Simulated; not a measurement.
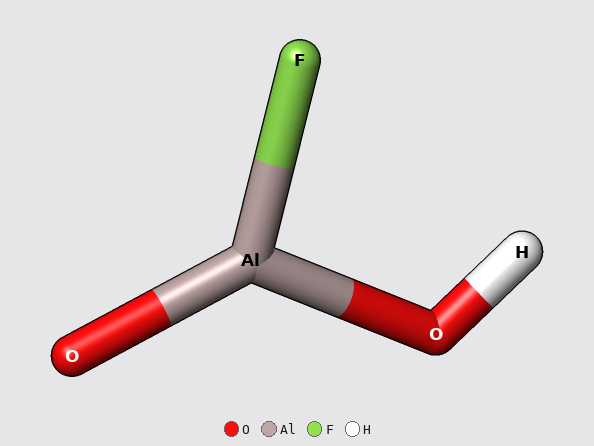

State: charge −1, singlet. The geometry was computed by an optimisation with PBE0-D4/def2-TZVPD. No frequency run is at hand to confirm it as a minimum. Level of theory: RKS PBE0-D4/def2-TZVPPD.

Computed properties:

The species is AlFHO₂⁻ (`[O-][Al]([OH])[F]`).
- HOMO energy (Kohn–Sham orbital): −1.28 eV

Time and hardware: the PBE0-D4/def2-TZVPPD run behind this (5 atoms in its input) took 2.7 s (wall time) on 2 threads of Arm Neoverse V1. The host was shared with other jobs. The program was a development build.
